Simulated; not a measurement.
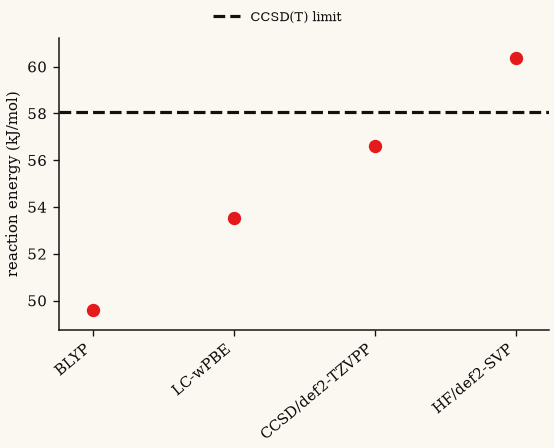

Electronic reaction energy of AlSiNH₆S (N[SiH2][S][AlH2]) + PH₃ (P) → SiPNH₆ (N[SiH2]P) + AlH₃S ([AlH2][SH]) (SMILES in brackets) at several levels (functionals in def2-TZVPP unless a basis is named), isolated molecules at PBE0-D4 triple-zeta geometries, minima by their frequencies, no zero-point or thermal terms. The line is frozen-core CCSD(T) at the basis limit (MP2 extrapolated from triple and quadruple zeta, plus CCSD(T) less MP2 in a smaller set). The distance of CCSD/def2-TZVPP and HF/def2-SVP to the limit includes basis error.

**What do zero-point energy and temperature add?**

Zero-point change −1.7 kJ/mol; at 298.15 K and 1 bar the CCSD(T) limit plus thermal terms gives an enthalpy of reaction of 55.6 and a free energy of 49.8 kJ/mol (harmonic PBE0-D4 modes, ideal gas).

**Give the values.**

```
          level  kJ/mol  less CCSD(T) limit
           BLYP    49.6                −8.5
        LC-wPBE    53.5                −4.5
CCSD/def2-TZVPP    56.6                −1.4
    HF/def2-SVP    60.4                 2.3
  CCSD(T) limit    58.1                 0.0
```

Known limits of this run: one conformer of each flexible molecule.
